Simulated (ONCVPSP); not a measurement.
**An ONCV potential for nickel, from input to tests**

Aim: build the potential from the settings below, then test how well it stands in for the atom: other configurations, scattering, ghost states and the plane-wave cutoff that it needs.

Program: ONCVPSP 4.0.1.1 (patched build). Reference atom: PBE, scalar-relativistic, spherical and spin-unpolarised. All values are calculated.

### 1 The atom and the settings

Typed settings, in words:

```json
{"element": "nickel (Ni, Z = 28)", "type": "optimised norm-conserving Vanderbilt (ONCV)", "frozen core": "[Ne]", "valence charge": "18", "reference configuration": "3s2 3p6 3d8 4s1 (charge +1)", "partial waves": "3s+4s: rc 1.00 bohr, ncon 3, nbas 7, qcut 15.2 1/bohr, 3 projectors, debl 3 Ha; 3p: rc 0.75 bohr, ncon 3, nbas 6, qcut 10.4 1/bohr, 2 projectors, debl 3.4 Ha; 3d: rc 1.15 bohr, ncon 5, nbas 10, qcut 11.5 1/bohr, 2 projectors, debl 2.5 Ha", "local potential": "polynomial inside 0.50 bohr (lpopt 5, dvloc0 6 Ha)", "core correction": "Teter function, fcfact 1.5, rcfact 1.6"}
```

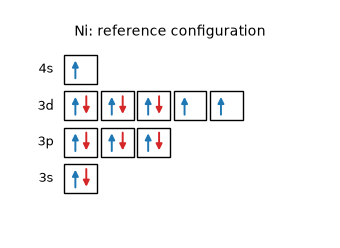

The outer shells as boxes. The arrows follow Hund's rule for the drawing; the calculation itself is spin-unpolarised.

The nodes and maxima of the atom's own shells, from an earlier all-electron run, set the scale for the radii.

All-electron outer shells of the reference configuration (PBE, scalar-relativistic, ld1.x):

```
shell  level (eV)  outermost node (bohr)  outermost maximum (bohr)
   2p     -853.66                      –                      0.16
   3s     -120.17                   0.30                      0.64
   3p      -80.51                   0.27                      0.65
   3d      -17.92                      –                      0.63
   4s      -13.18                   0.92                      2.13
   4p       -7.58                   0.99                      2.70
```

### 2 The generation run

Ni.dat

```
# ATOM AND REFERENCE CONFIGURATION
# atsym  z   nc   nv     iexc    psfile
  Ni 28.00    3    4        4      upf
#
#   n    l    f
    1    0    2.00
    2    0    2.00
    2    1    6.00
    3    0    2.00
    3    1    6.00
    3    2    8.00
    4    0    1.00
#
# PSEUDOPOTENTIAL AND OPTIMIZATION
# lmax
    2
#
#   l,   rc,      ep,       ncon, nbas, qcut
    0    1.00    0.00    3    7   15.20
    1    0.75    0.00    3    6   10.40
    2    1.15    0.00    5   10   11.50
#
# LOCAL POTENTIAL
# lloc, lpopt,  rc(5),   dvloc0
    4    5    0.50    6.00
#
# VANDERBILT-KLEINMAN-BYLANDER PROJECTORs
# l, nproj, debl
    0    3    3.00
    1    2    3.40
    2    2    2.50
#
# MODEL CORE CHARGE
# icmod, fcfact, rcfact
    3    1.50    1.60
#
# LOG DERIVATIVE ANALYSIS
# epsh1, epsh2, depsh
   -6.00    5.00    0.04
#
# OUTPUT GRID
# rlmax, drl
    6.00    0.01
#
# TEST CONFIGURATIONS
# ncnf
    4
# nvcnf
#   n    l    f
    4
    3    0    2.00
    3    1    6.00
    3    2    8.00
    4    0    2.00
#
    4
    3    0    2.00
    3    1    6.00
    3    2    8.00
    4    0    0.00
#
    4
    3    0    2.00
    3    1    6.00
    3    2    7.00
    4    0    0.00
#
    4
    3    0    1.00
    3    1    6.00
    3    2    8.00
    4    0    2.00
#
```

Launch:

```sh
$ oncvpsp.x < Ni.dat > Ni.out
```

Output in Ni.out (without the consistency checks and plot data):

```text
ONCVPSP  (Optimized Norm-Conservinng Vanderbilt PSeudopotential)
scalar-relativistic version 4.0.1.1, modified

#   n    l    f        energy (Ha)
    1    0    2.00    -3.0212971E+02
    2    0    2.00    -3.6411059E+01
    2    1    6.00    -3.1371530E+01
    3    0    2.00    -4.4161002E+00
    3    1    6.00    -2.9587233E+00
    3    2    8.00    -6.5871516E-01
    4    0    1.00    -4.8450941E-01

Reference configufation results
  iterations    27
  all-electron total energy (Ha)   -1.52019455D+03

Begin loop to  construct optimized pseudo wave functions
and semi-local pseudopoentials for all angular momenta

   Wellstate for l =  0  n =  5
     eigenvalue =   2.5155
     asymptotic potential =   3.0155
     half-point radius =  2.0913

Calculating optimized projector #   1

 for l=   0

    Fraction of norm inside rc  0.837511
    Optimizing pswf for qcut=  15.21 a_B^-1,  ecut= 115.75 Ha
    Residual kinetic energy error=  4.43D-08 Ha

    Energy error per electron        Cutoff
         Ha          eV             Ha
         0.01000     0.27211       57.44
         0.00100     0.02721       72.93
         0.00010     0.00272       85.81
         0.00001     0.00027       96.37

Calculating optimized projector #   2

 for l=   0

    Fraction of norm inside rc  0.034062
    Optimizing pswf for qcut=  15.21 a_B^-1,  ecut= 115.75 Ha
    Residual kinetic energy error=  6.03D-09 Ha

    Energy error per electron        Cutoff
         Ha          eV             Ha
         0.01000     0.27211       40.62
         0.00100     0.02721       59.51
         0.00010     0.00272       74.97
         0.00001     0.00027       87.77

Calculating optimized projector #   3

 for l=   0

    Fraction of norm inside rc  0.032184
    Optimizing pswf for qcut=  15.21 a_B^-1,  ecut= 115.75 Ha
    Residual kinetic energy error=  1.14D-08 Ha

    Energy error per electron        Cutoff
         Ha          eV             Ha
         0.01000     0.27211       44.64
         0.00100     0.02721       63.03
         0.00010     0.00272       78.28
         0.00001     0.00027       90.74

   Wellstate for l =  1  n =  5
     eigenvalue =   0.4413
     asymptotic potential =   0.9413
     half-point radius =  4.8771

Calculating optimized projector #   1

 for l=   1

    Fraction of norm inside rc  0.518837
    Optimizing pswf for qcut=  10.42 a_B^-1,  ecut=  54.25 Ha
    Residual kinetic energy error=  9.59D-04 Ha

    Energy error per electron        Cutoff
         Ha          eV             Ha
         0.01000     0.27211       30.35
         0.00100     0.02721       52.46
         0.00010     0.00272      196.88

Calculating optimized projector #   2

 for l=   1

    Fraction of norm inside rc  0.019853
    Optimizing pswf for qcut=  10.42 a_B^-1,  ecut=  54.25 Ha
    Residual kinetic energy error=  6.11D-05 Ha

    Energy error per electron        Cutoff
         Ha          eV             Ha
         0.01000     0.27211       21.41
         0.00100     0.02721       30.42
         0.00010     0.00272       39.73
         0.00001     0.00027      166.21

   Wellstate for l =  2  n =  5
     eigenvalue =   1.8413
     asymptotic potential =   2.3413
     half-point radius =  3.2306

Calculating optimized projector #   1

 for l=   2

    Fraction of norm inside rc  0.704638
    Optimizing pswf for qcut=  11.51 a_B^-1,  ecut=  66.29 Ha
    Residual kinetic energy error=  8.77D-04 Ha

    Energy error per electron        Cutoff
         Ha          eV             Ha
         0.01000     0.27211       55.40
         0.00100     0.02721       65.66
         0.00010     0.00272      246.63
         0.00001     0.00027      291.03

Calculating optimized projector #   2

 for l=   2

    Fraction of norm inside rc  0.053835
    Optimizing pswf for qcut=  11.51 a_B^-1,  ecut=  66.29 Ha
    Residual kinetic energy error=  5.54D-04 Ha

    Energy error per electron        Cutoff
         Ha          eV             Ha
         0.01000     0.27211       51.51
         0.00100     0.02721       63.48
         0.00010     0.00272      101.06
         0.00001     0.00027      291.50

Construct Vanderbilt / Kleinmman-Bylander projectors

B matrix Hermiticity error, ll=   0
   1   2    4.9761E-04
   1   3   -9.0729E-04
   2   3    1.1619E-04

  Orthonormal projector coefficients  4.4586E+01  5.9403E+00  3.2297E-01

B matrix Hermiticity error, ll=   1
   1   2   -3.2857E-04

  Orthonormal projector coefficients  1.8424E+01  3.1940E+00

B matrix Hermiticity error, ll=   2
   1   2   -2.4632E-04

  Orthonormal projector coefficients -8.5650E+00 -6.9818E+00

Model core correction analysis
  based on d2Exc/dn_idn_j

d2excae - all-electron derivatives

   -4.354892D-02   -4.037070D-02   -2.962180D-02   -2.493059D-03
   -4.037090D-02   -3.873192D-02   -2.924467D-02   -3.028382D-03
   -2.962219D-02   -2.924489D-02   -2.718470D-02   -8.575417D-03
   -2.492519D-03   -3.027327D-03   -8.573042D-03   -4.275356D-02

d2excps - pseudofunction derivatives with no core correction

   -4.357408D-02   -4.127824D-02   -3.292919D-02   -2.584817D-03
   -4.127832D-02   -3.975586D-02   -3.190753D-02   -3.174781D-03
   -3.292946D-02   -3.190771D-02   -2.868730D-02   -8.717742D-03
   -2.584273D-03   -3.173731D-03   -8.715371D-03   -4.276462D-02

rms 2nd derivative error    1.602977E-03

rmatch, rhocmatch    0.3757   58.4150

Teter function model core charge with specified parameters

d2excps - pseudofunction derivatives with core correction

   -4.142081D-02   -3.906396D-02   -3.164282D-02   -2.409131D-03
   -3.906407D-02   -3.729531D-02   -3.068504D-02   -2.987923D-03
   -3.164305D-02   -3.068516D-02   -2.786950D-02   -8.614781D-03
   -2.408575D-03   -2.986859D-03   -8.612407D-03   -4.275071D-02

rms 2nd derivative error    1.194126E-03

Pseudoatom total energy -167.961230

Diagnostic tests using Vanderbilt-Kleinman-Bylander pseudopotentials
  1 or more projectors used as specified by nproj input data

   l    rcore       rmatch      e in        delta e   norm test  slope test

   0   1.0021223   1.0325489  -4.4161002  -0.0000178   1.0002186   1.0002329
   0   1.0021223   1.0325489  -0.4845094   0.0000134   1.0001039   1.0000867
   0   1.0021223   1.0325489   2.5154906   0.0001991   1.0005880   1.0005880

   1   0.7519997   0.7748320  -2.9587233   0.0000421   1.0002086   1.0004091
   1   0.7519997   0.7748320   0.4412767   0.0002725   1.0005450   1.0005450

   2   1.1568373   1.1919613  -0.6587152  -0.0000053   1.0001247   1.0001352
   2   1.1568373   1.1919613   1.8412849   0.0000222   1.0003467   1.0003467

 Testing for bound ghosts
   n   l    E NL Schr. Eq   E Basis Diag.   E Cutoff

   1   0       -4.416118       -4.416037    261.86
   2   0       -0.484496       -0.095622    261.86

   2   1       -2.958681       -2.947292    271.67

   3   2       -0.658720       -0.651678    414.09

 Testing for highly-localized positive-energy ghosts
       l    <radius>/rc     E Basis Diag.   E Cutoff

       0        0.507804       30.765187    261.86  WARNING - GHOST(+)

Test configuration 0

   n   l     f        eae           eps        diff
   1   0  2.0000 -302.12970706
   2   0  2.0000  -36.41105929
   2   1  6.0000  -31.37153017
   3   0  2.0000   -4.41610021   -4.41611800   -1.78D-05
   3   1  6.0000   -2.95872329   -2.95868118    4.21D-05
   3   2  8.0000   -0.65871516   -0.65872042   -5.26D-06
   4   0  1.0000   -0.48450941   -0.48449600    1.34D-05

    Total energies and differences
      AE_ref= -1.52019455D+03  AE_tst= -1.52019455D+03  dif=  0.00D+00
      PS_ref= -1.67961230D+02  PS_tst= -1.67961230D+02  dif= -1.14D-13
      PSP excitation error=  1.14D-13

Test configuration 1

   n   l     f        eae           eps        diff
   1   0  2.0000 -301.79302479
   2   0  2.0000  -36.08165790
   2   1  6.0000  -31.04152425
   3   0  2.0000   -4.08135507   -4.08151590   -1.61D-04
   3   1  6.0000   -2.62346029   -2.62360831   -1.48D-04
   3   2  8.0000   -0.32611809   -0.32597074    1.47D-04
   4   0  2.0000   -0.20737762   -0.20740650   -2.89D-05

    Total energies and differences
      AE_ref= -1.52019455D+03  AE_tst= -1.52053716D+03  dif= -3.43D-01
      PS_ref= -1.67961230D+02  PS_tst= -1.68303890D+02  dif= -3.43D-01
      PSP excitation error=  4.86D-05

Test configuration 2

   n   l     f        eae           eps        diff
   1   0  2.0000 -302.52322818
   2   0  2.0000  -36.79354193
   2   1  6.0000  -31.75492161
   3   0  2.0000   -4.80484065   -4.80469980    1.41D-04
   3   1  6.0000   -3.34774717   -3.34747440    2.73D-04
   3   2  8.0000   -1.04241554   -1.04265480   -2.39D-04

    Total energies and differences
      AE_ref= -1.52019455D+03  AE_tst= -1.51955692D+03  dif=  6.38D-01
      PS_ref= -1.67961230D+02  PS_tst= -1.67323598D+02  dif=  6.38D-01
      PSP excitation error= -1.32D-06

Test configuration 3

   n   l     f        eae           eps        diff
   1   0  2.0000 -303.27509033
   2   0  2.0000  -37.56643301
   2   1  6.0000  -32.52586860
   3   0  2.0000   -5.53382286   -5.53419766   -3.75D-04
   3   1  6.0000   -4.06840434   -4.06879404   -3.90D-04
   3   2  7.0000   -1.72953876   -1.72840327    1.14D-03

    Total energies and differences
      AE_ref= -1.52019455D+03  AE_tst= -1.51818005D+03  dif=  2.01D+00
      PS_ref= -1.67961230D+02  PS_tst= -1.65946894D+02  dif=  2.01D+00
      PSP excitation error=  1.68D-04

Test configuration 4

   n   l     f        eae           eps        diff
   1   0  2.0000 -302.59669824
   2   0  2.0000  -36.78396945
   2   1  6.0000  -31.75235192
   3   0  1.0000   -4.71960385   -4.72286347   -3.26D-03
   3   1  6.0000   -3.25415371   -3.25639476   -2.24D-03
   3   2  8.0000   -0.91881407   -0.91946902   -6.55D-04
   4   0  2.0000   -0.55466686   -0.55466090    5.96D-06

    Total energies and differences
      AE_ref= -1.52019455D+03  AE_tst= -1.51614944D+03  dif=  4.05D+00
      PS_ref= -1.67961230D+02  PS_tst= -1.63913642D+02  dif=  4.05D+00
      PSP excitation error= -2.47D-03
```

It took 6.3 s on 1 thread of Neoverse-N1, shared host.

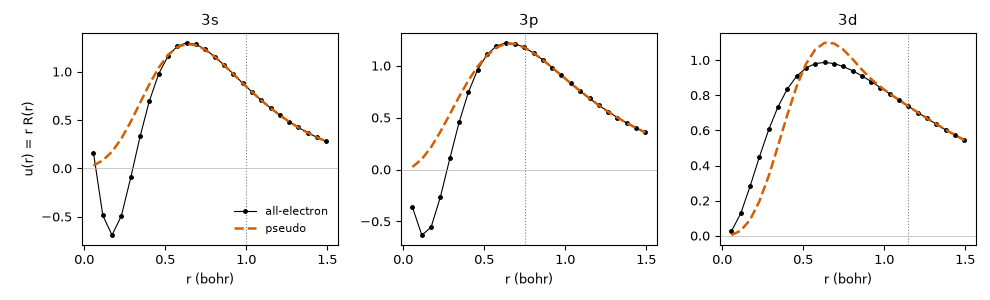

All-electron and pseudo partial waves (3s, 3p, 3d), with the matching radii dotted. The curves join 26 sampled radii, too few to resolve the innermost nodes.

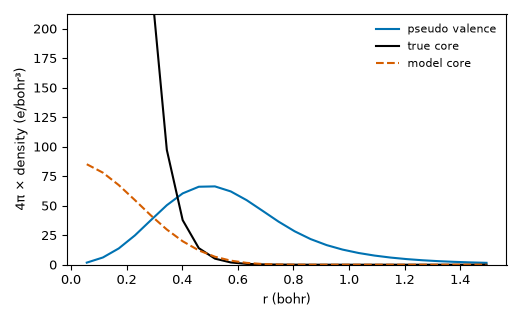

Valence density, true core and model core. The true core is left out near the nucleus, where the program caps it.

### 3 The configuration tests of the same run

Excitation and ionisation energies from 3s2 3p6 3d8 4s1, with the error of the potential.

| valence configuration | charge | ΔE all-electron (eV) | error AE − PS (meV) |
| --- | --- | --- | --- |
| 3s2 3p6 3d8 4s2 | 0 | -9.323 | +1.3 |
| 3s2 3p6 3d8 4s0 | +2 | 17.351 | 0.0 |
| 3s2 3p6 3d7 4s0 | +3 | 54.817 | +4.6 |
| 3s1 3p6 3d8 4s2 | +1 | 110.073 | -67 |

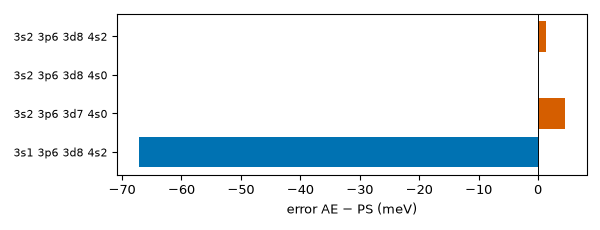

Error of the potential in each test configuration.

### 4 Does it scatter like the atom?

Taken from the files of the generation run. The phase is arctan(r·R′/R) of the radial function R, unwrapped, with energies in Ha. A pole is an energy at which the radial function vanishes at the test radius. The pseudo phase is shifted by a multiple of π to meet the all-electron one at the reference energy. Levels narrower than the energy grid can be missing from the poles. The last column is the largest difference on the grid between −0.5 and +0.5 Ha.

| channel | radius (bohr) | reference (Ha) | poles AE | poles PS | window around the reference with phases within 0.05 rad (Ha) | largest difference near zero (rad) |
| --- | --- | --- | --- | --- | --- | --- |
| s | 1.01 | -0.48 | -2.09 | -2.09 | the whole range | 0.000 |
| p | 0.76 | -2.96 | none | none | the whole range | 0.000 |
| d | 1.17 | -0.66 | 0.68 | 0.68 | the whole range | 0.000 |

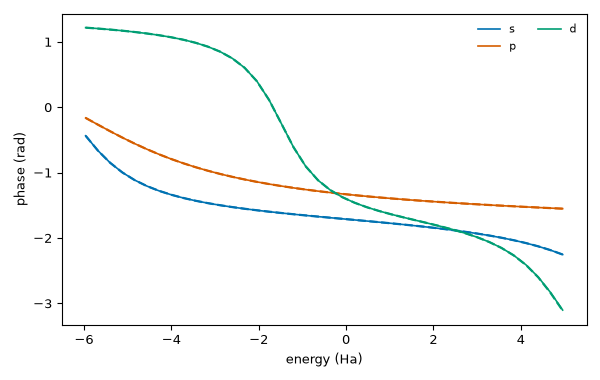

All-electron (solid) and pseudo (dashed) phases against energy.

### 5 Convergence and ghost test

Read off the output, the cutoffs (Ha) at which the residual kinetic energy of the hardest occupied pseudo-wave falls to 1 and 0.1 mHa per electron: 73 Ha and 247 Ha.

The program's own ghost test: no bound ghost flagged; GHOST(+) flagged for s at 837.2 eV.

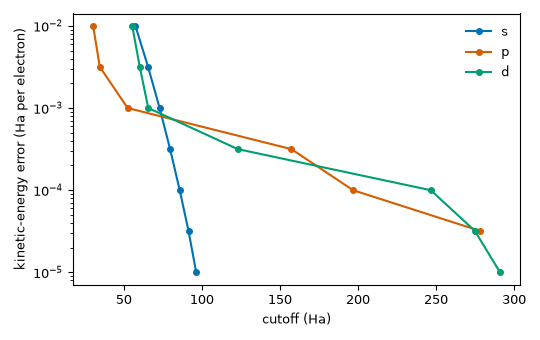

Convergence profile of the first projector's wave in each channel.

### 6 Summary of results

```
                                                quantity                         value
  cutoffs for 1 and 0.1 mHa per electron, occupied waves              73 Ha and 247 Ha
                                            bound ghosts                    none found
                                          GHOST(+) flags                   s at 837 eV
                            largest test error (AE − PS)  -67 meV, for 3s1 3p6 3d8 4s2
largest phase difference near zero energy, channels read                     0.000 rad
 rms error of d²Exc/dn², without and with the model core             1.60 and 1.19 mHa
```

**Reading.** By total energies transferability is fair: the largest error is 67 meV on 110.1 eV, for 3s1 3p6 3d8 4s2. That test lies far up in energy; among those under 40 eV, nearer to bonding, the largest error is 1.3 meV. By its cutoff, 73 Ha for the looser tolerance, it is very hard. The tighter tolerance needs 247 Ha, and converged work needs a cutoff nearer that. The program's ghost test flags no bound state. Near zero energy the phases of the channels with partial waves agree within 0.001 rad. The program also flags highly localised states, GHOST(+) (s). All of this concerns the isolated atom, not yet a solid.
